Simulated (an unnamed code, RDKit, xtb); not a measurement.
**C3H7AlClN: which of the isomers drawn lies lowest?**

Which of a sample of isomers of C3H7AlClN is the most stable in the gas at 298.15 K, and what are its properties? The sample is small against all isomers, and the most stable one of this formula need not be in it.

Plan: many cheap relaxations first (GFN2-xTB), then density-functional screening, relaxation at B3LYP/def2-SVP, vibrations (at GFN2-xTB) and a final energy. The numbers are computed, not measured.

1 further run of the same task is left out (set aside as unsound or not needed).

### Step 1. Possible bonding patterns

Isomers were taken from a list of plausible structures; this is a sample, not all of them. That gives 5 candidates.

```tsv
label	SMILES	spin
c034	CCC#[N+][AlH2-][Cl]	singlet
c126	C#[N+][Al@H-]([CH3])[CH2]Cl	singlet
c266	C#[C][Al@-]([CH3])([NH3+])[Cl]	singlet
c640	C=C(Cl)[N](C)[AlH2]	singlet
c752	CC#[N+][AlH2-][CH2]Cl	singlet
```

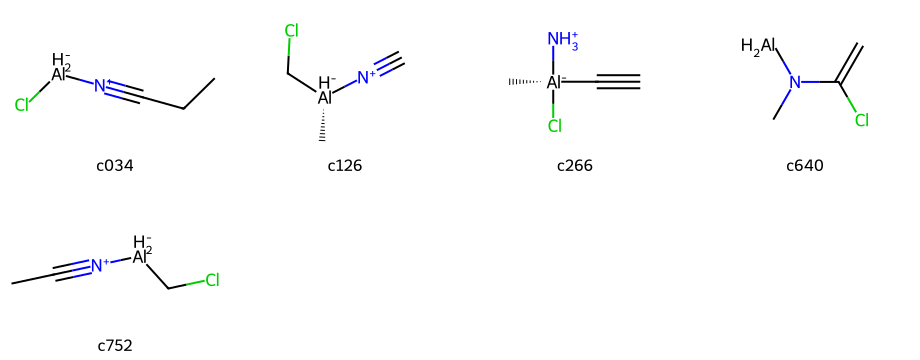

Structural formulas of the candidates.

Candidates are built by distance geometry, with a force field where one applies, in up to four conformers (letters a to d).

### Step 2. First filter: tight binding

All 8 starts are relaxed the same way. One of them, c126b (taken from a list of plausible isomers, embedded by distance geometry and UFF), in full:

File start.xyz:

```xyz
13
c126b
C     -1.347462    -0.984425    -0.641163
C     -1.913427     1.093114     2.858892
C      0.931625     1.814667     1.405565
Al    -0.307168     0.380983     1.905194
Cl     1.644873     2.461491     2.922853
N     -0.903863    -0.462460     0.345894
H     -1.557136    -1.473012    -1.526964
H      0.425213    -0.740004     2.834750
H     -2.599154     0.277211     2.987894
H     -1.554267     1.470037     3.846163
H     -2.316822     1.937484     2.299770
H      0.376312     2.620505     0.887905
H      1.740734     1.451867     0.787274
```

On the command line:

```
xtb start.xyz --gfn 2 --opt
```

Output, cut to the lines that bear on the results:

```text
* xtb version 6.7.1
[...]
          :  # basis functions                  43          :
[...]
          :  # electrons                        34          :
[...]
          :  Hamiltonian                  GFN2-xTB          :
[...]
          :  net charge                          0          :
          :  unpaired electrons                  0          :
[...]
   *** convergence criteria satisfied after 20 iterations ***
[...]
   *** GEOMETRY OPTIMIZATION CONVERGED AFTER 24 ITERATIONS ***
[...]
   *** convergence criteria satisfied after 3 iterations ***
[...]
         ::                     SUMMARY                     ::
         :::::::::::::::::::::::::::::::::::::::::::::::::::::
         :: total energy             -18.469479073046 Eh    ::
         :: gradient norm              0.000659718349 Eh/a0 ::
         :: HOMO-LUMO gap              1.804922101483 eV    ::
         ::.................................................::
         :: SCC energy               -18.706655139966 Eh    ::
         :: -> isotropic ES            0.043866215121 Eh    ::
         :: -> anisotropic ES          0.001320084907 Eh    ::
         :: -> anisotropic XC          0.022618285556 Eh    ::
         :: -> dispersion             -0.008678679158 Eh    ::
         :: repulsion energy           0.237176066920 Eh    ::
         :: add. restraining           0.000000000000 Eh    ::
         :: total charge               0.000000000000 e     ::
         :::::::::::::::::::::::::::::::::::::::::::::::::::::
[...]
        17        2.0000           -0.3537586              -9.6263 (HOMO)
        18                         -0.2874290              -7.8213 (LUMO)
[...]
     #   Z          covCN         q      C6AA      α(0)
     1   6 C        1.841     0.074    29.289     8.743
     2   6 C        3.607    -0.210    25.300     7.267
     3   6 C        3.561    -0.112    23.615     7.085
     4  13 Al       4.059     0.241    96.247    19.991
     5  17 Cl       1.631    -0.102   102.365    15.479
     6   7 N        1.674    -0.013    22.046     6.934
     7   1 H        0.927     0.142     1.446     1.881
     8   1 H        0.882    -0.175     9.137     4.732
     9   1 H        0.924     0.018     2.767     2.601
    10   1 H        0.924     0.036     2.501     2.473
    11   1 H        0.924     0.038     2.470     2.458
    12   1 H        0.924     0.031     2.566     2.505
    13   1 H        0.924     0.030     2.581     2.513
[...]
     #   Z sym  total        # sym  WBO       # sym  WBO       # sym  WBO
 ---------------------------------------------------------------------------
     1   6 C    3.923 --     6 N    2.842     7 H    0.938
     2   6 C    3.895 --     4 Al   0.980     9 H    0.940    11 H    0.929
                            10 H    0.924
     3   6 C    3.662 --    12 H    0.963    13 H    0.962     5 Cl   0.881
                             4 Al   0.720
     4  13 Al   3.757 --     2 C    0.980     8 H    0.861     3 C    0.720
                             6 N    0.472     5 Cl   0.430
     5  17 Cl   1.369 --     3 C    0.881     4 Al   0.430
     6   7 N    3.416 --     1 C    2.842     4 Al   0.472
     7   1 H    0.979 --     1 C    0.938
     8   1 H    0.969 --     4 Al   0.861
     9   1 H    1.000 --     2 C    0.940
    10   1 H    0.999 --     2 C    0.924
[...]
molecular dipole:
                 x           y           z       tot (Debye)
 q only:       -0.707      -0.651      -1.696
   full:       -0.814      -0.552      -1.944       5.537
molecular quadrupole (traceless):
[...]
          | TOTAL ENERGY              -18.469479073046 Eh   |
          | GRADIENT NORM               0.000659718349 Eh/α |
          | HOMO-LUMO GAP               1.804922101483 eV   |
           -------------------------------------------------
[...]
```

Hardware: 2 threads of Intel Xeon at 2.70GHz, shared host.

### Step 3. The minima found

8 of the 8 relaxations converged. 8 distinct structures remain:

```tsv
label	start	SMILES after	spin	energy (kcal/mol)	note
c034a	drawn	CCC#[N+][AlH2-][Cl]	singlet	0.0	
c640b	drawn	[CH2][C]1[Cl][AlH2][N]1[CH3] ‡	singlet	19.5	bonds changed
c640a	drawn	[CH3][N]1[AlH2][CH2][C]1[Cl] ‡	singlet	35.2	bonds changed
c266a	drawn	C#[C][Al@-]([CH3])([NH3+])[Cl]	singlet	51.7	
c752b	drawn	[CH3][C][N][AlH2]1[CH2][Cl]1 ‡	singlet	54.2	bonds changed
c752a	drawn	[CH3][C][N][AlH2]1[CH2][Cl]1 ‡	singlet	58.8	bonds changed
c126b	drawn	[CH][N][AlH]1([CH3])[CH2][Cl]1 ‡	singlet	84.3	bonds changed
c126a	drawn	[CH][N][AlH]1([CH3])[CH2][Cl]1 ‡	singlet	86.4	bonds changed
```

‡ marks the bonded skeleton alone, with all bonds drawn single: no Lewis structure was assigned that passes a check against the bond lengths.

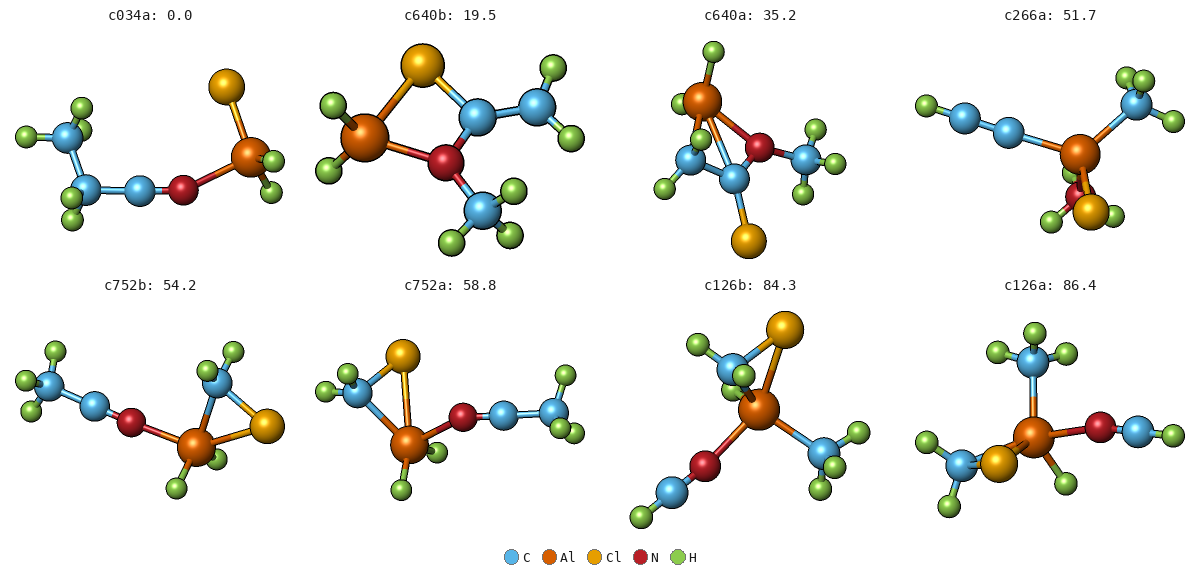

The 8 lowest minima that did not fall apart, with their GFN2-xTB energies in kcal/mol.

### Step 4. Screening with a density functional

A choice of the minima (the low ones first, few conformers of a pattern, up to a cap) and the lowest that fell apart get a single point at r2SCAN-D4/def2-SVP on the tight-binding geometry, and one at HF/STO-3G for comparison. The lowest singlets are also tried as triplets at the same geometry (label ending in t). The first, c034a:

File input.yaml:

```yaml
crystal:
  periodic: [false, false, false]
  atoms:
    - {symbol: C, position_ang: [0.664497, -1.819738, 1.590099]}
    - {symbol: C, position_ang: [-0.687990, -1.610761, 0.896404]}
    - {symbol: C, position_ang: [-0.890668, -0.220865, 0.648077]}
    - {symbol: Al, position_ang: [-0.422246, 2.820601, 0.584303]}
    - {symbol: Cl, position_ang: [1.411051, 2.537562, 1.458097]}
    - {symbol: N, position_ang: [-1.010941, 0.904825, 0.464110]}
    - {symbol: H, position_ang: [0.826684, -2.881386, 1.754672]}
    - {symbol: H, position_ang: [1.472118, -1.430250, 0.975996]}
    - {symbol: H, position_ang: [0.685347, -1.306516, 2.547723]}
    - {symbol: H, position_ang: [-0.718581, -2.143427, -0.058773]}
    - {symbol: H, position_ang: [-1.505052, -1.977657, 1.524523]}
    - {symbol: H, position_ang: [-0.419757, 3.189479, -0.919293]}
    - {symbol: H, position_ang: [-1.544544, 3.367484, 1.501298]}
basis:
  gaussian:
    orbitals: def2-SVP
hamiltonian:
  xc: {name: r2SCAN}
  dispersion: d4
scf:
  lower_state_search: off
```

On the command line:

```
dft run input.yaml --threads 2 --pin off --max-ram 4350MiB --events-out events.jsonl --progress --plain --runs-dir runs
```

Output, cut to the lines that bear on the results:

```text
Warning: RAYON_NUM_THREADS=2 ignored (pool sized by the plan → 2); use --threads N
Functional definition: r2SCAN
  name "r2SCAN"
[...]
1440 factors; their error is unknown
[...]
mean field -23822.57148158 eV, -875.4633544291 hartree, gradient 5.0e-6 eV, S^2 0.000000; 0 other end points of the search recorded, 0 dependent functions left out
reference -23822.57149483 eV, -875.4633549161 hartree; 31, 31 occupied and 96, 96 virtual orbitals, 1440 factors
Total energy: -23822.64783638 eV, -875.4661604164 hartree
Checks for a lower state left out: stability, starts, cluster_reference, orbital_swaps, neighbouring_geometries, increment
```

Run time: 3.6 s. Hardware: 2 threads of Intel Xeon at 2.70GHz, shared host; peak memory 0.17 GiB.

Relative energies in kcal/mol, each column from its lowest structure that stays in one piece:

```tsv
label	SMILES	spin	GFN2-xTB	HF/STO-3G	r2SCAN-D4/def2-SVP
c266a	C#[C][Al@-]([CH3])([NH3+])[Cl]	singlet	51.7	4.5	0.0
c034a	CCC#[N+][AlH2-][Cl]	singlet	0.0	0.0	4.9
c640a	[CH3][N]1[AlH2][CH2][C]1[Cl] ‡	singlet	35.2	65.3	42.4
c640b	[CH2][C]1[Cl][AlH2][N]1[CH3] ‡	singlet	19.5	70.6	51.9
c266at	C#[C][Al@-]([CH3])([NH3+])[Cl]	triplet	–	–	117.1
c640at	[CH3][N]1[AlH2][CH2][C]1[Cl] ‡	triplet	–	–	133.0
c034at	CCC#[N+][AlH2-][Cl]	triplet	–	–	133.4
```

‡ marks the bonded skeleton alone, with all bonds drawn single: no Lewis structure was assigned that passes a check against the bond lengths.

### Step 5. Third filter: density-functional geometries

3 candidates are relaxed at B3LYP/def2-SVP (chosen among the lowest in one piece). The first, c266a:

File input.yaml:

```yaml
basis:
  gaussian:
    orbitals: def2-SVP
crystal:
  periodic: [false, false, false]
  atoms:
    - {symbol: C, position_ang: [-2.332872, -0.819685, -0.242135]}
    - {symbol: C, position_ang: [-1.588776, -0.387756, 0.608256]}
    - {symbol: C, position_ang: [-1.095150, 1.634247, 3.326174]}
    - {symbol: Al, position_ang: [-0.446875, 0.209261, 2.088743]}
    - {symbol: Cl, position_ang: [0.864584, -1.207847, 2.781872]}
    - {symbol: "N", position_ang: [0.829541, 1.322282, 0.831274]}
    - {symbol: H, position_ang: [-2.976899, -1.187087, -0.993507]}
    - {symbol: H, position_ang: [-0.313417, 2.198492, 3.846283]}
    - {symbol: H, position_ang: [-1.722939, 1.209076, 4.115221]}
    - {symbol: H, position_ang: [-1.722646, 2.367933, 2.812544]}
    - {symbol: H, position_ang: [0.289913, 2.042298, 0.361909]}
    - {symbol: H, position_ang: [1.629800, 1.753975, 1.284987]}
    - {symbol: H, position_ang: [1.169402, 0.672505, 0.126678]}
hamiltonian:
  xc: {name: B3LYP}
scf:
  lower_state_search: "off"
relax:
  f_tol: 0.006
```

On the command line:

```
dft run input.yaml --threads 2 --pin off --max-ram 4350MiB --events-out events.jsonl --progress --plain --runs-dir runs
```

Output, cut to the lines that bear on the results:

```text
Warning: RAYON_NUM_THREADS=2 ignored (pool sized by the plan → 2); use --threads N
[...]
Functional definition: B3LYP
  name "B3LYP"
[...]
1370 factors; integrals over basis functions are off by at most 2.6e-4 eV
[...]
mean field -23828.15720835 eV, -875.6686261020 hartree, gradient 2.4e-6 eV, S^2 0.000000; 0 other end points of the search recorded, 0 dependent functions left out
[...]
reference -23828.15748612 eV, -875.6686363097 hartree; 31, 31 occupied and 96, 96 virtual orbitals, 1370 factors
relax step   1: F+E_penalty+E_count = -23828.15720835 eV  Δ(F+E_penalty+E_count) = +0.000e0 eV  max|allowed force component| = 1.794e0 eV/Å  Δτ_max = 0.0000 Å  (16 SCF iters, accepted)
[...]
relax step   7: F+E_penalty+E_count = -23828.31747363 eV  Δ(F+E_penalty+E_count) = -5.925e-4 eV  max|allowed force component| = 1.085e-2 eV/Å  Δτ_max = 0.0163 Å  (21 SCF iters, accepted)
[...]
Atom 4 at     0.979299    -1.148332     2.811099 Å, force     0.002357    -0.001832     0.001403 eV/Å
Atom 5 at     0.836922     1.322299     0.811969 Å, force     0.000405     0.001768     0.001878 eV/Å
Atom 6 at    -3.039816    -1.195744    -0.966647 Å, force     0.000205     0.000401    -0.000120 eV/Å
Atom 7 at    -0.323918     2.080717     3.913174 Å, force     0.000129    -0.000109    -0.000113 eV/Å
Atom 8 at    -1.829477     1.157488     4.019806 Å, force    -0.000269     0.000309     0.000953 eV/Å
Atom 9 at    -1.677696     2.435543     2.806474 Å, force    -0.000393     0.000497    -0.000008 eV/Å
Atom 10 at     0.367712     2.080704     0.308987 Å, force     0.001292    -0.001071    -0.000809 eV/Å
Atom 11 at     1.629945     1.724631     1.319308 Å, force    -0.001060     0.000414    -0.001170 eV/Å
Atom 12 at     1.219140     0.683647     0.108404 Å, force    -0.001323    -0.001189    -0.000609 eV/Å
Dipole moment:     0.454420     0.866482    -0.739936 e Å
Checks for a lower state left out: stability, starts, cluster_reference, orbital_swaps, neighbouring_geometries, increment
```

Run time: 49 s. Hardware: 2 threads of Intel Xeon at 2.70GHz, shared host; peak memory 0.28 GiB.

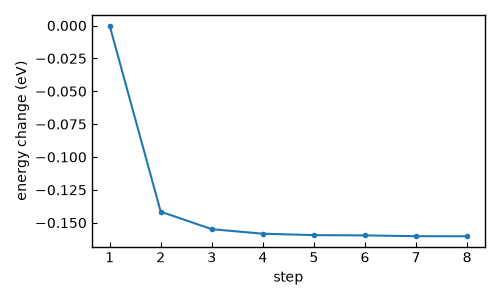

Energy along the run, all evaluated steps.

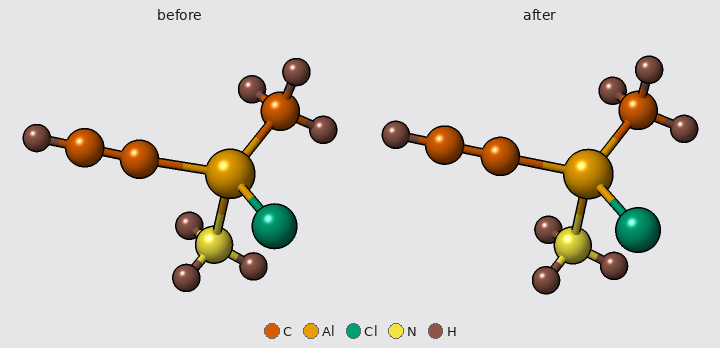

Before and after, at one scale.

After the run. Bond lengths: C1–C2 1.223 Å, C2–Al4 1.941 Å, C3–Al4 1.961 Å, Al4–Cl5 2.161 Å, Al4–N6 2.062 Å, C1–H7 1.075 Å, C3–H8 1.104 Å, C3–H9 1.104 Å, C3–H10 1.105 Å, N6–H11 1.024 Å, N6–H12 1.024 Å, N6–H13 1.024 Å. Some angles: C1–C2–Al4 178.7°, C2–Al4–C3 119.4°, C2–Al4–Cl5 114.6°, C2–Al4–N6 97.8°, C3–Al4–Cl5 116.8°, C3–Al4–N6 104.8°, Cl5–Al4–N6 97.7°, C2–C1–H7 179.2°, Al4–C3–H8 112.8°, Al4–C3–H9 110.5°.

### Step 6. Ranking at B3LYP/def2-SVP

```tsv
label	spin	r2SCAN-D4/def2-SVP (kcal/mol)	B3LYP/def2-SVP, relaxed (kcal/mol)	time
c266a	singlet	0.0	0.0	49 s
c034a	singlet	4.9	0.5	80 s
c640a	singlet	42.4	44.3	4.3 min
```

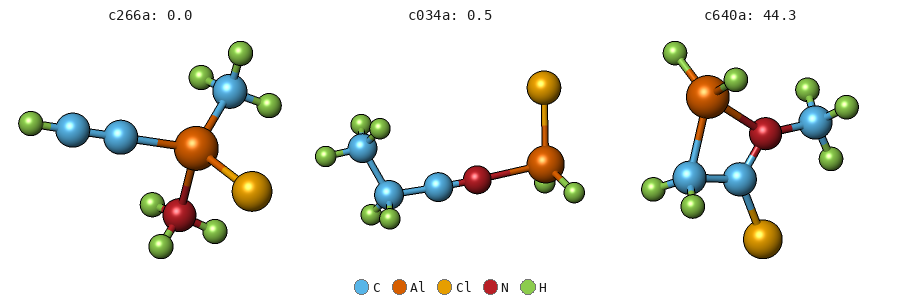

The relaxed structures, with energies at B3LYP/def2-SVP in kcal/mol.

### Step 7. Are they minima? Harmonic frequencies

The lowest few in one piece go on as finalists. In this search the thermal terms come from GFN2-xTB at its own nearest minimum. The first, c266a:

File start.xyz:

```xyz
13
c266a
C     -2.377207    -0.823592    -0.205949
C     -1.629095    -0.412454     0.669707
C     -1.124545     1.620810     3.307415
Al    -0.447598     0.281976     2.044552
Cl     0.979299    -1.148332     2.811099
N      0.836922     1.322299     0.811969
H     -3.039816    -1.195744    -0.966647
H     -0.323918     2.080717     3.913174
H     -1.829477     1.157488     4.019806
H     -1.677696     2.435543     2.806474
H      0.367712     2.080704     0.308987
H      1.629945     1.724631     1.319308
H      1.219140     0.683647     0.108404
```

On the command line:

```
xtb start.xyz --gfn 2 --ohess tight
```

Output, cut to the lines that bear on the results:

```text
* xtb version 6.7.1
[...]
          :  # basis functions                  43          :
[...]
          :  # electrons                        34          :
[...]
          :  Hamiltonian                  GFN2-xTB          :
[...]
          :  net charge                          0          :
          :  unpaired electrons                  0          :
[...]
   *** convergence criteria satisfied after 15 iterations ***
[...]
   *** GEOMETRY OPTIMIZATION CONVERGED AFTER 21 ITERATIONS ***
[...]
   *** convergence criteria satisfied after 3 iterations ***
[...]
         ::                     SUMMARY                     ::
         :::::::::::::::::::::::::::::::::::::::::::::::::::::
         :: total energy             -18.521355085034 Eh    ::
         :: gradient norm              0.000279954171 Eh/a0 ::
         :: HOMO-LUMO gap              5.120616717995 eV    ::
         ::.................................................::
         :: SCC energy               -18.784339797778 Eh    ::
         :: -> isotropic ES            0.055340428815 Eh    ::
         :: -> anisotropic ES          0.008008080167 Eh    ::
         :: -> anisotropic XC          0.010339875021 Eh    ::
         :: -> dispersion             -0.007976483362 Eh    ::
         :: repulsion energy           0.262984712743 Eh    ::
         :: add. restraining           0.000000000000 Eh    ::
         :: total charge              -0.000000000000 e     ::
         :::::::::::::::::::::::::::::::::::::::::::::::::::::
[...]
        17        2.0000           -0.3621242              -9.8539 (HOMO)
        18                         -0.1739452              -4.7333 (LUMO)
[...]
molecular dipole:
                 x           y           z       tot (Debye)
 q only:        0.877       1.510      -1.098
   full:        0.810       1.594      -1.227       5.511
molecular quadrupole (traceless):
[...]
          | TOTAL ENERGY              -18.521355085287 Eh   |
          | TOTAL ENTHALPY            -18.419426843648 Eh   |
          | TOTAL FREE ENERGY         -18.468542576037 Eh   |
          | GRADIENT NORM               0.000279755070 Eh/α |
[...]
```

### Step 8. Thermal terms of the finalists

As xtb prints them, at 298.15 K, with its own treatment of low modes:

```tsv
label	SMILES	spin	lowest mode (cm⁻¹)	zero-point (kcal/mol)	G − E (kcal/mol)
c266a	C#[C][Al@-]([CH3])([NH3+])[Cl]	singlet	72	56.3	33.1
c034a	CCC#[N+][AlH2-][Cl]	singlet	42i	55.2	33.6
c640a	[CH3][N]1[AlH2][CH2][C]1[Cl] ‡	singlet	95i	54.1	34.5
```

‡ marks the bonded skeleton alone, with all bonds drawn single: no Lewis structure was assigned that passes a check against the bond lengths.

c034a, c640a keep an imaginary mode, so the thermal terms were not taken at a true minimum.

### Step 9. Energies at the top level

Single points at CCSD(T)/def2-SVP + MP2/def2-TZVPP - MP2/def2-SVP on the refined geometries decide the order.

c266a, CCSD(T)/def2-SVP:

File input.yaml:

```yaml
crystal:
  periodic: [false, false, false]
  atoms:
    - {symbol: C, position_ang: [-2.377207, -0.823592, -0.205949]}
    - {symbol: C, position_ang: [-1.629095, -0.412454, 0.669707]}
    - {symbol: C, position_ang: [-1.124545, 1.620810, 3.307415]}
    - {symbol: Al, position_ang: [-0.447598, 0.281976, 2.044552]}
    - {symbol: Cl, position_ang: [0.979299, -1.148332, 2.811099]}
    - {symbol: N, position_ang: [0.836922, 1.322299, 0.811969]}
    - {symbol: H, position_ang: [-3.039816, -1.195744, -0.966647]}
    - {symbol: H, position_ang: [-0.323918, 2.080717, 3.913174]}
    - {symbol: H, position_ang: [-1.829477, 1.157488, 4.019806]}
    - {symbol: H, position_ang: [-1.677696, 2.435543, 2.806474]}
    - {symbol: H, position_ang: [0.367712, 2.080704, 0.308987]}
    - {symbol: H, position_ang: [1.629945, 1.724631, 1.319308]}
    - {symbol: H, position_ang: [1.219140, 0.683647, 0.108404]}
basis:
  gaussian: {orbitals: def2-SVP}
correlation: {method: ccsd_t, frozen_orbitals: {Al: 5, "N": 1, C: 1, Cl: 5, H: 0}}
```

On the command line:

```
dft run input.yaml --threads 2 --pin off --max-ram 4350MiB --events-out events.jsonl --progress --plain --runs-dir runs
```

Output, cut to the lines that bear on the results:

```text
Warning: RAYON_NUM_THREADS=2 ignored (pool sized by the plan → 2); use --threads N
Functional definition: HF
  name "HF"
[...]
1263 factors; integrals over basis functions are off by at most 1.1e-3 eV
[...]
mean field -23763.29429231 eV, -873.2849579031 hartree, gradient 1.3e-6 eV, S^2 0.000000; 0 other end points of the search recorded, 0 dependent functions left out
14 core orbitals not correlated: weight in the atoms' cores, before any rotation towards them, 1.000 or more for the frozen orbitals, at most 0.000 for the correlated occupied ones
reference -23763.29429231 eV, -873.2849579031 hartree; 17, 17 occupied and 96, 96 virtual orbitals, 1263 factors
second order -21.01794915 eV of doubles, -0.00000000 eV of singles
cycle   1  -21.90999561 eV  change   -8.9e-1 eV  update   1.0e-1
[...]
cycle   9  -22.59851666 eV  change    1.1e-5 eV  update   1.1e-5
perturbative correction -0.69912997 eV, -0.0256925523 hartree
Total energy: -23786.59193894 eV, -874.1411306248 hartree
```

It took 26 s on 2 threads of Intel Xeon at 2.70GHz, shared host; peak memory 0.76 GiB.

(Continued in part 2 of 2.)
